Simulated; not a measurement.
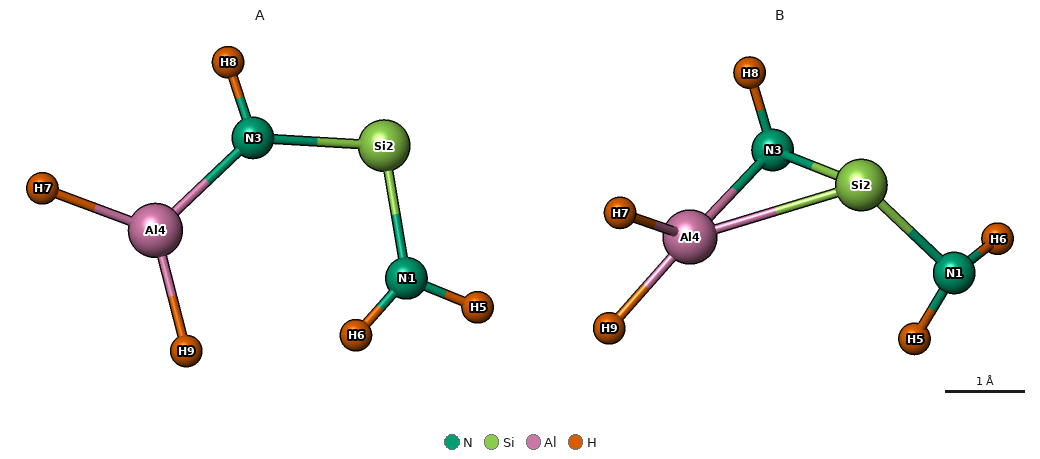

Two geometries of AlSiN2H5, drawn at one scale. One is the start of a relaxation, the other its converged end. The picture is a ball-and-stick view, seen at a tilt.

Theory: RKS PBE0/6-31G*. (no spin polarisation; force threshold 0.02 eV/Å; at most 50 steps)

Which one is relaxed?

Answer. Structure A is the relaxed one. The run was meant to prepare an end point of a later path (hydrogen shift) calculation, from a guessed geometry; whether the relaxed structure still is that end point isn't judged here. The energy falls by 95.6 kcal/mol in 21 geometry steps. The largest force component goes from 3 to 0.0099 eV/Å. The atom that moves furthest after the best rigid fit is H6 (2.11 Å). By element the largest moves are H 2.11 Å, Si 1.30 Å, N 0.82 Å, Al 0.25 Å. Near-neighbour distances that change, for instance: Si2–Al4 2.293 → 3.292 Å, N3–Al4 1.948 → 1.801 Å, N1–H5 1.091 → 1.011 Å, N1–H6 1.083 → 1.014 Å. Bonds break, among them: Si2–Al4 (2.29 → 3.29 Å). Among the angles between lasting bonds that change: Si2–N3–Al4 74.9° → 135.3°, H7–Al4–H9 73.5° → 122.8°, N3–Al4–H9 145.5° → 118.5°.

The PBE0/6-31G* relaxation behind this (9 atoms in its input) took 2.7 min (wall time) on one thread of Intel Xeon Platinum 8259CL (Skylake/Cascade Lake), with a peak memory of 0.17 GiB. The host was shared, so the time is rough. The program was a development build.
